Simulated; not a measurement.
Single-point calculation of La2CeSb3

La2CeSb3 (slab, 6 atoms in the cell), computed with DFT, PBEsol, all-electron LAPW, scalar-relativistic, no spin polarisation.

It belongs to a series of runs on one base structure; here: Ce in place of La in the middle layer, LAPW. Figures and captions count atoms from 1; the log counts them from 0 in places.

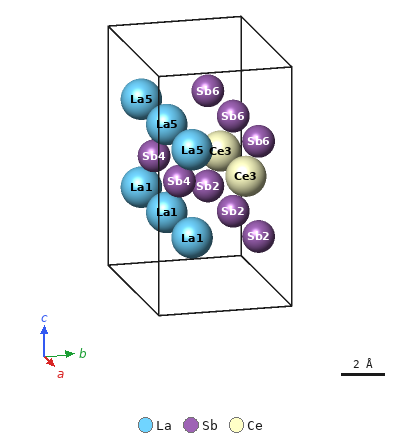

Fig. 1: The input geometry (spheres-only view of the 2 × 1 repeat of the cell, with the vacuum cut short, seen slightly off an axis; atoms are numbered from 1 in the order of the input). An atom can appear more than once, as a periodic image.

Input file
```yaml
crystal:
  lattice:
    - [4.5627036998, 0.0, 0.0]
    - [0.0, 6.4526374533, 0.0]
    - [0.0, 0.0, 20.5627]
  atoms:
    - { symbol: La, position: [0.0, 0.25, 0.3959615668] }
    - { symbol: Sb, position: [0.0, 0.75, 0.3874559619] }
    - { symbol: Ce, position: [0.5, 0.75, 0.500000004] }
    - { symbol: Sb, position: [0.5, 0.25, 0.5000000032] }
    - { symbol: La, position: [0.0, 0.25, 0.6040384323] }
    - { symbol: Sb, position: [0.0, 0.75, 0.6125440318] }
kpoints:
  mp_grid: { grid: [7, 5, 1] }
scf:
  occupations: { method: fermi_dirac, width: 0.1 }
hamiltonian:
  xc: pbesol
  pseudopotentials: { kind: all_electron, lapw: { basis_error: 0.001 } }
output:
  forces: true
  stress: true
  eigenvalues: true
efield:
  axis: 3
  amplitude: 0
  dipole_correction: true
```

Run as:
```bash
dft run input.yaml --threads 2 --pin off --max-ram 4096MiB --backend cpu --events-out ev --progress --plain --runs-dir out
```

Log
```
LAPW: plane waves up to 6.803 Å⁻¹, error target 1.0e-3 eV per atom; small_component_spin mean_spin; Sb in spheres of 1.606 Å, 23 of its electrons in bands, Dirac shells []; La in spheres of 1.522 Å, 29 of its electrons in bands, Dirac shells []; Ce in spheres of 1.621 Å, 30 of its electrons in bands, Dirac shells [] (how accurate: hamiltonian.pseudopotentials.lapw.basis_error, Limitations)
Engine: dft, x86_64-unknown-linux-gnu
Pseudopotentials: kind: all_electron
Pseudopotential: La, LAPW, valence charge 29, lapw/all_electron/scalar/gaussian/La, Koelling and Harmon's equation, gaussian nucleus
Pseudopotential: Sb, LAPW, valence charge 23, lapw/all_electron/scalar/gaussian/Sb, Koelling and Harmon's equation, gaussian nucleus
Pseudopotential: Ce, LAPW, valence charge 30, lapw/all_electron/scalar/gaussian/Ce, Koelling and Harmon's equation, gaussian nucleus
Functional definition: PBEsol
  exchange = pbesol_x
  correlation = pbesol_c
Crystal: 6 atoms, lattice volume = 605.396 Å³
Basis set: ecut = 176.35237412196958 eV, 3173 PW (Γ), exchange–correlation at level 2
Bands: 95, of which v1, the nominal top of the filled ones, is band 79 counted from 1 (78 counted from 0)
Symmetry: 4 space group operations
k-points: 12 of 35
Non-local potential: La, projectors of the file, none
Non-local potential: Sb, projectors of the file, none
Non-local potential: Ce, projectors of the file, none
Initial density: superposition of atomic densities (neutral atoms: chi_scale 0, normalization atom)
Initial wavefunctions: plane waves of lowest kinetic energy (no species holds an atomic orbital)
Functional: x = pbesol(κ = 0.804, μ = 0.12345679012345678), c = pbesol(β = 0.046)
iter 1 solved again at ethr=5.55e-3 eV; its pass at ethr=1.00e-1 eV (dr2=8.71e0 eV) is discarded
SCF iter   1: F=—  HF=-1231928.089218 eV  |F-HF|=—  |Δ(HF+E_count)|=         —  Δρ=1.30e-2  dr2=8.72e0  ethr=5.55e-3  p=0.000 e·Å  D=2.79e-12 V/Å  ΔV_dip=-0.00 eV  dr2_dipole=3.01e-11  V_vac-E_F(+/−)=6.29/6.29 eV  ⟨swp⟩=2.0  Hψ=7555  notcnv=0
efield: sawtooth ramp at fractional position 0.9500 (placed from the atoms, in the widest stretch of the axis that holds none; the zero of the levels goes with the place), width 0.1000; the density the first Hamiltonian is built on has a dipole p = 0.000 e·Å; the dipole correction subtracts the counter field D = 2.38e-12 V/Å, which shifts the + side's vacuum level by -0.00 eV against the − side's; the planar-averaged density in the ramp window peaks in size at 2.9e-6 e/Å³
preconditioner: auto → LDOS  [metal: Δε(μ)=0.039 eV  Ē_g=4.411 eV  σ=0.100 eV  W_gap=0.10  n_scr=112 (ndim 8)  ℏωp=7.5 eV  f_vac=0.593  D(μ)=7.60/eV (n_scr^D=32)  β→1.0]
SCF iter   2: F=—  HF=-1231927.847319 eV  |F-HF|=—  |Δ(HF+E_count)|=   2.42e-1  Δρ=1.59e-2  dr2=1.50e1  ethr=5.55e-3  p=-0.000 e·Å  D=-7.41e-7 V/Å  ΔV_dip=0.00 eV  dr2_dipole=4.25e-8  V_vac-E_F(+/−)=1.95/1.95 eV  ⟨swp⟩=4.3  Hψ=3939  notcnv=0
iter 3 solved again at ethr=3.71e-4 eV; its pass at ethr=5.55e-3 eV (dr2=5.83e-1 eV) is discarded
SCF iter   3: F=—  HF=-1231925.987425 eV  |F-HF|=—  |Δ(HF+E_count)|=    1.86e0  Δρ=3.19e-3  dr2=5.81e-1  ethr=3.71e-4  p=0.000 e·Å  D=9.84e-6 V/Å  ΔV_dip=-0.00 eV  dr2_dipole=2.98e-9  V_vac-E_F(+/−)=4.01/4.01 eV  ⟨swp⟩=2.0  Hψ=6103  notcnv=0
SCF iter   4: F=—  HF=-1231925.960034 eV  |F-HF|=—  |Δ(HF+E_count)|=   2.74e-2  Δρ=1.38e-3  dr2=1.01e-1  ethr=3.70e-4  p=0.000 e·Å  D=5.83e-6 V/Å  ΔV_dip=-0.00 eV  dr2_dipole=8.10e-10  V_vac-E_F(+/−)=3.64/3.64 eV  ⟨swp⟩=2.2  Hψ=3553  notcnv=0
SCF iter   5: F=—  HF=-1231925.953072 eV  |F-HF|=—  |Δ(HF+E_count)|=         —  Δρ=1.09e-3  dr2=3.57e-2  ethr=6.41e-5  p=0.000 e·Å  D=3.01e-6 V/Å  ΔV_dip=-0.00 eV  dr2_dipole=2.81e-10  V_vac-E_F(+/−)=3.45/3.45 eV  ⟨swp⟩=3.0  Hψ=3809  notcnv=0
the basis was enlarged: its passes take 1.6 MiB over the memory plan, 2 of 2 planned eigensolver slots
SCF iter   6: F=—  HF=-1231925.946967 eV  |F-HF|=—  |Δ(HF+E_count)|=   6.10e-3  Δρ=3.38e-4  dr2=2.88e-3  ethr=2.27e-5  p=0.000 e·Å  D=1.49e-6 V/Å  ΔV_dip=-0.00 eV  dr2_dipole=5.39e-11  V_vac-E_F(+/−)=3.40/3.40 eV  ⟨swp⟩=2.7  Hψ=3677  notcnv=0
SCF iter   7: F=—  HF=-1231925.947409 eV  |F-HF|=—  |Δ(HF+E_count)|=   4.43e-4  Δρ=1.69e-4  dr2=5.29e-4  ethr=1.84e-6  p=0.000 e·Å  D=5.15e-7 V/Å  ΔV_dip=-0.00 eV  dr2_dipole=4.20e-12  V_vac-E_F(+/−)=3.38/3.38 eV  ⟨swp⟩=3.2  Hψ=3733  notcnv=0
SCF iter   8: F=—  HF=-1231925.947579 eV  |F-HF|=—  |Δ(HF+E_count)|=   1.70e-4  Δρ=9.59e-5  dr2=2.12e-4  ethr=3.37e-7  p=0.000 e·Å  D=5.82e-8 V/Å  ΔV_dip=-0.00 eV  dr2_dipole=5.80e-14  V_vac-E_F(+/−)=3.38/3.38 eV  ⟨swp⟩=3.6  Hψ=3746  notcnv=0
SCF iter   9: F=—  HF=-1231925.947618 eV  |F-HF|=—  |Δ(HF+E_count)|=   3.86e-5  Δρ=4.85e-5  dr2=7.63e-5  ethr=1.35e-7  p=-0.000 e·Å  D=-3.75e-8 V/Å  ΔV_dip=0.00 eV  dr2_dipole=1.70e-18  V_vac-E_F(+/−)=3.39/3.39 eV  ⟨swp⟩=3.0  Hψ=3720  notcnv=0
SCF iter  10: F=—  HF=-1231925.947622 eV  |F-HF|=—  |Δ(HF+E_count)|=   4.15e-6  Δρ=1.01e-5  dr2=1.60e-6  ethr=4.86e-8  p=0.000 e·Å  D=4.92e-8 V/Å  ΔV_dip=-0.00 eV  dr2_dipole=3.20e-14  V_vac-E_F(+/−)=3.39/3.39 eV  ⟨swp⟩=2.9  Hψ=3699  notcnv=0
SCF iter  11: F=—  HF=-1231925.947623 eV  |F-HF|=—  |Δ(HF+E_count)|=   6.72e-7  Δρ=3.85e-6  dr2=1.80e-7  ethr=1.02e-9  p=0.000 e·Å  D=2.75e-8 V/Å  ΔV_dip=-0.00 eV  dr2_dipole=1.61e-14  V_vac-E_F(+/−)=3.39/3.39 eV  ⟨swp⟩=3.8  Hψ=3860  notcnv=0
SCF iter  12: F=-1231925.947623 eV  HF=-1231925.947623 eV  |F-HF|=2.61e-8  |Δ(HF+E_count)|=   2.04e-7  Δρ=1.31e-6  dr2=1.73e-8  ethr=1.15e-10  p=0.000 e·Å  D=9.33e-9 V/Å  ΔV_dip=-0.00 eV  dr2_dipole=2.03e-15  V_vac-E_F(+/−)=3.39/3.39 eV  ⟨swp⟩=4.1  Hψ=3859  notcnv=0
SCF 1 converged in 12 iterations: F = -1231925.947623 eV  dr2 = 1.73e-8
```

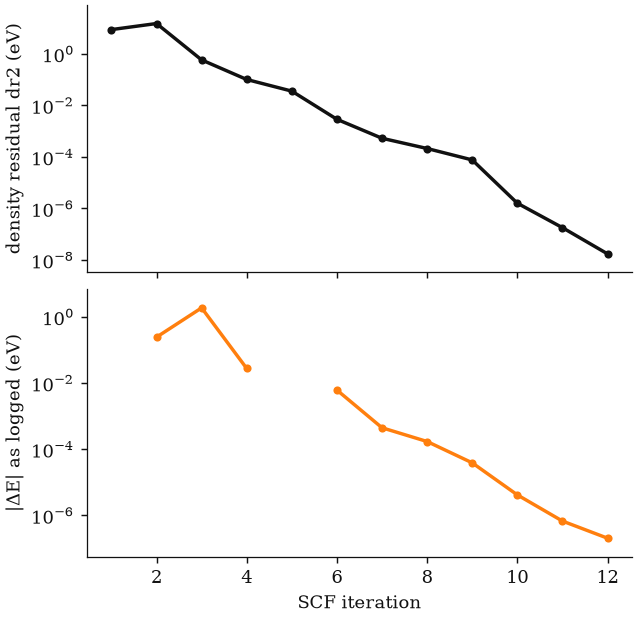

Fig. 2: Convergence of the self-consistent field: density residual dr2 and size of the energy change against the SCF iteration. The residual falls almost steadily, with no more than small rises.

```
SCF converged after 12 iterations
Free energy (F): -1231925.947623 eV
Harris-Foulkes:  -1231925.947623 eV  (|F-HF|=2.61e-8)
Internal energy: -1231925.657966 eV  (E = F + TS)
E sigma→0 (E₀):  -1231925.802795 eV
Entropy (-TS):   -0.289656 eV (-48.276 meV/atom)
Fermi energy:    2.081105 eV
Dipole field:    D = 0.000000 V/Å  (p = 0.000000 e·Å, saw-weighted, corrected)
Work function:   Φ+ = 3.3869 eV   Φ− = 3.3869 eV
Levels:          The Fermi level and band energies are counted from a zero that moves with the ramp; work functions are not
--- Per-component energies (eV) ---
  E_band       = -11816.492849
  E_kinetic    = 1308740.999835
  E_xc         = -30242.315137
  E_efield     = 0.000000  (sawtooth field / dipole correction)
  E_electrostatic = -2510424.342665  (all electrons and nuclei)
  E_smearing   = -0.289656  (= −TS)
  E_closure    = 0.000000  (closes the sum)
  E_atoms      = -1231891.958543  (free atoms, spherical and without spin; not in F)
  Σ components = -1231925.947623   (vs F -1231925.947623, Δ=0.00e0)
  Basis errors (estimates in eV, not in F): energy 4.7e-4 per atom: plane waves 4.3e-4 (2.6e-4 summed), levels above the bands 2.6e-7, relativity 1.3e-8, radial functions 3.8e-5, core shells 1.3e-9; eigenvalues (radial functions only) 1.2e-6; not estimated: angular momenta, meshes, grids; target (lapw.basis_error) 1.0e-3; muffin-tin radii Sb 1.606 Å, La 1.522 Å, Ce 1.621 Å
--- Forces (eV/Å), atoms counted from 1 ---
  atom   1  La     0.00000000     0.00000000     0.06218080
  atom   2  Sb     0.00000000     0.00000000     0.44764575
  atom   3  Ce     0.00000000    -0.00000000    -0.00000022
  atom   4  Sb     0.00000000    -0.00000000    -0.00000057
  atom   5  La     0.00000000    -0.00000000    -0.06218024
  atom   6  Sb     0.00000000    -0.00000000    -0.44764551
  max |Σ_I F_I| component: 6.47e-9 eV/Å
--- Stress (GPa, compression-positive) ---
       -0.743838      -0.000000       0.000000
       -0.000000      -2.110417      -0.000000
        0.000000      -0.000000      -0.617741
  P = ⅓ Tr σ = -1.1573 GPa (-11.573 kbar)
--- Band table (eV; the first three rows and the last of 12) ---
  k-point 0: bands = ["-272.4975", "-257.7460", "-257.7460", "-202.8015", "-202.6964", "-202.6856", "-191.4691", "-191.4691", "-191.4565", "-191.4565", "-191.3774", "-191.3774", "-141.1461", "-140.5766", "-140.5766", "-102.4449", "-102.4423", "-102.4255", "-102.3703", "-102.3189", "-95.6246", "-95.6246", "-95.6194", "-95.6194", "-95.5753", "-95.5753", "-95.5657", "-95.5657", "-95.5293", "-95.5293", "-94.1763", "-94.1722", "-94.1703", "-93.6148", "-93.6148", "-93.6006", "-93.6006", "-93.5830", "-93.5830", "-32.5680", "-31.2818", "-31.2735", "-26.1430", "-26.1192", "-26.0985", "-26.0911", "-26.0883", "-25.5242", "-25.5229", "-25.5203", "-25.5195", "-25.5060", "-25.5053", "-25.5019", "-25.5019", "-25.4916", "-25.4913", "-15.4563", "-15.3134", "-15.2284", "-15.1761", "-15.0100", "-14.9597", "-14.9238", "-14.8421", "-14.8404", "-6.9552", "-6.2030", "-5.9318", "-0.5857", "0.2430", "0.2739", "0.2749", "1.1380", "1.4407", "1.5072", "1.5651", "1.9358", "2.0335", "2.3410", "2.4222", "2.4294", "2.4915", "2.5132", "2.7312", "2.8623", "2.9756", "3.0538", "3.0633", "3.1463", "3.3566", "3.3885", "3.4002", "3.4006", "3.4074"]
  k-point 1: bands = ["-272.4975", "-257.7460", "-257.7460", "-202.8015", "-202.6964", "-202.6856", "-191.4691", "-191.4691", "-191.4565", "-191.4565", "-191.3774", "-191.3774", "-141.1461", "-140.5766", "-140.5766", "-102.4449", "-102.4423", "-102.4255", "-102.3703", "-102.3189", "-95.6246", "-95.6246", "-95.6194", "-95.6194", "-95.5753", "-95.5753", "-95.5657", "-95.5657", "-95.5293", "-95.5293", "-94.1763", "-94.1722", "-94.1703", "-93.6148", "-93.6148", "-93.6006", "-93.6006", "-93.5830", "-93.5830", "-32.5677", "-31.2815", "-31.2732", "-26.1430", "-26.1204", "-26.0985", "-26.0911", "-26.0883", "-25.5242", "-25.5229", "-25.5212", "-25.5203", "-25.5065", "-25.5057", "-25.5019", "-25.5019", "-25.4916", "-25.4913", "-15.4704", "-15.3195", "-15.2263", "-15.1581", "-15.0109", "-14.9614", "-14.9234", "-14.8486", "-14.8358", "-6.8481", "-6.1242", "-5.8244", "-0.7163", "-0.3574", "0.2306", "0.4664", "0.7660", "0.8994", "1.3482", "1.4789", "1.9251", "1.9541", "2.3921", "2.4047", "2.4311", "2.4409", "2.4780", "2.6868", "2.9007", "2.9296", "3.0964", "3.1810", "3.2650", "3.3135", "3.3621", "3.4001", "3.4073", "3.4097"]
  k-point 2: bands = ["-272.4975", "-257.7460", "-257.7460", "-202.8015", "-202.6964", "-202.6856", "-191.4691", "-191.4691", "-191.4565", "-191.4565", "-191.3774", "-191.3774", "-141.1461", "-140.5766", "-140.5766", "-102.4449", "-102.4423", "-102.4255", "-102.3703", "-102.3189", "-95.6246", "-95.6246", "-95.6194", "-95.6194", "-95.5753", "-95.5753", "-95.5657", "-95.5657", "-95.5293", "-95.5293", "-94.1763", "-94.1722", "-94.1703", "-93.6148", "-93.6148", "-93.6006", "-93.6006", "-93.5830", "-93.5830", "-32.5673", "-31.2810", "-31.2726", "-26.1430", "-26.1222", "-26.0985", "-26.0912", "-26.0884", "-25.5242", "-25.5229", "-25.5227", "-25.5218", "-25.5072", "-25.5064", "-25.5019", "-25.5019", "-25.4916", "-25.4913", "-15.4905", "-15.3290", "-15.2227", "-15.1306", "-15.0121", "-14.9642", "-14.9229", "-14.8627", "-14.8260", "-6.6557", "-5.9927", "-5.6320", "-0.9944", "-0.8892", "-0.0249", "0.1631", "0.3180", "0.5190", "1.2178", "1.3551", "1.8369", "1.9117", "2.3810", "2.3979", "2.4185", "2.4404", "2.4991", "2.6706", "2.8752", "2.9816", "3.1421", "3.2383", "3.3190", "3.3740", "3.3791", "3.3995", "3.4061", "3.4100"]
  k-point 11: bands = ["-272.4975", "-257.7460", "-257.7460", "-202.8015", "-202.6964", "-202.6856", "-191.4691", "-191.4691", "-191.4565", "-191.4565", "-191.3774", "-191.3774", "-141.1461", "-140.5766", "-140.5766", "-102.4449", "-102.4423", "-102.4255", "-102.3703", "-102.3189", "-95.6246", "-95.6246", "-95.6194", "-95.6194", "-95.5753", "-95.5753", "-95.5657", "-95.5657", "-95.5293", "-95.5293", "-94.1763", "-94.1722", "-94.1703", "-93.6148", "-93.6148", "-93.6006", "-93.6006", "-93.5830", "-93.5830", "-32.5636", "-31.2740", "-31.2698", "-26.1371", "-26.1237", "-26.0963", "-26.0910", "-26.0890", "-25.5244", "-25.5217", "-25.5208", "-25.5208", "-25.5071", "-25.5058", "-25.5024", "-25.5024", "-25.4915", "-25.4913", "-15.4795", "-15.3708", "-15.2755", "-15.1294", "-15.0848", "-15.0732", "-14.9798", "-14.8367", "-14.8276", "-6.4980", "-5.7016", "-5.5372", "-0.8921", "-0.8568", "-0.0275", "0.3467", "0.3691", "0.5232", "0.5525", "0.9445", "1.1056", "2.3142", "2.3359", "2.3976", "2.4510", "2.4836", "2.5008", "2.5349", "3.0444", "3.1487", "3.2016", "3.3108", "3.3261", "3.3374", "3.3394", "3.3709", "3.3749", "3.3837"]
```

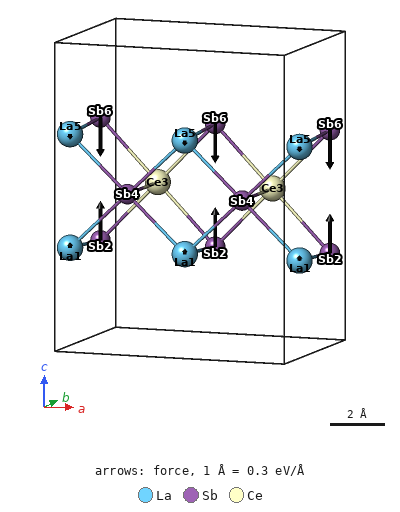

Fig. 3: Forces on the atoms as black arrows (ball-and-stick view of the 2 × 1 repeat of the cell, with the vacuum cut short, seen slightly off an axis; atoms are numbered from 1 in the order of the input). The largest act on Sb2, Sb6 (0.45 eV/Å). The geometry is not a stationary point of this energy.

Results in brief

- outcome: converged
- electrons in bands (core shells apart): 157
- free energy: −1231925.9476 eV
- Fermi energy: 2.081 eV
- largest force (length of the vector): 0.448 eV/Å
- hardware: 2 threads of Intel Xeon (Granite Rapids), 32 GiB of memory available, shared host
- wall time: 63 s (CPU time 2.1 min)
- peak memory: 1 GiB

Notes

The f shell of Ce is treated without spin polarisation, U or localised f states, so volume, moduli and energies can differ much from those of the real material.
